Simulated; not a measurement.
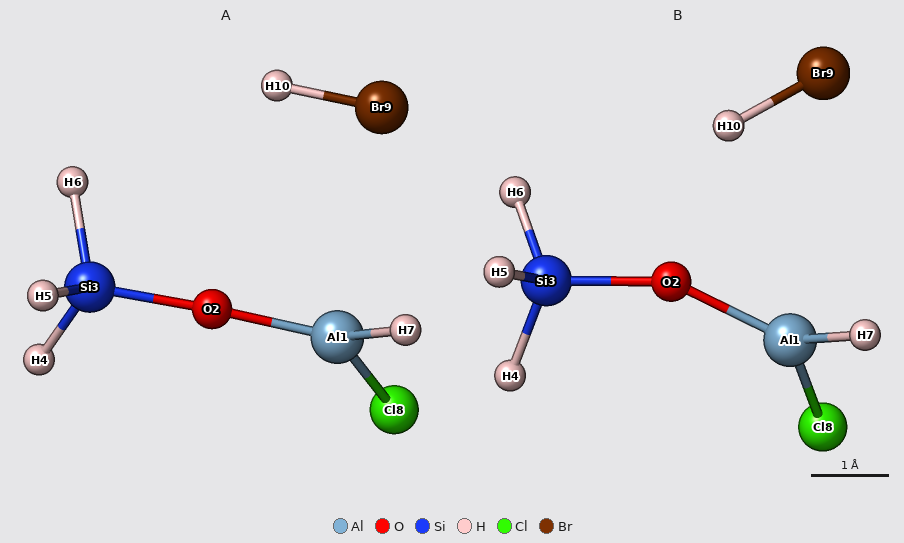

Two geometries of AlSiH5OBrCl, drawn at one scale. One is the start of a relaxation, the other its converged end. The picture is a ball-and-stick view, seen at a tilt.

Theory: RHF/def2-SVP. Set-up: no spin polarisation; force threshold 0.03 eV/Å; at most 50 steps.

Which one is relaxed?

Structure A is the relaxed one. The run was meant to prepare an end point of a later path (reaction) calculation, from a guessed geometry; whether the relaxed structure still is that end point isn't judged here. The atom that moves furthest after the best rigid fit is H10 (0.81 Å). By element the largest moves are H 0.81 Å, Br 0.47 Å, Cl 0.38 Å, O 0.37 Å, Si 0.13 Å, Al 0.07 Å. Among the contacts that change: Al1–Br9 3.608 → 3.181 Å, Br9–H10 1.492 → 1.410 Å, Al1–O2 1.741 → 1.686 Å, O2–Si3 1.645 → 1.632 Å. Among the angles between lasting bonds that change: Al1–O2–Si3 153.3° → 175.3°, H7–Al1–Cl8 121.6° → 119.5°. After 22 accepted moves (26 points after the start) the energy has fallen by 20.2 kJ/mol. Largest force component: 1.5 eV/Å at the start, 0.0037 eV/Å at the end. The line search rejected the trial steps at points 8, 15, 19, 21 of the run, counted from 0. The forces were under the threshold at step 18 (counted from 0), but the run went on from there. Cost: 71 s on 4 threads of Intel(R) Xeon(R) Platinum 8259CL CPU @ 2.50GHz (Skylake/Cascade Lake) (shared host), peak memory 0.34 GiB.

Limits of the set-up: the start holds two separate molecules, 2.2 Å apart at their closest, whose relative position is a soft coordinate and is computed without a dispersion correction; Hartree-Fock leaves out electron correlation.
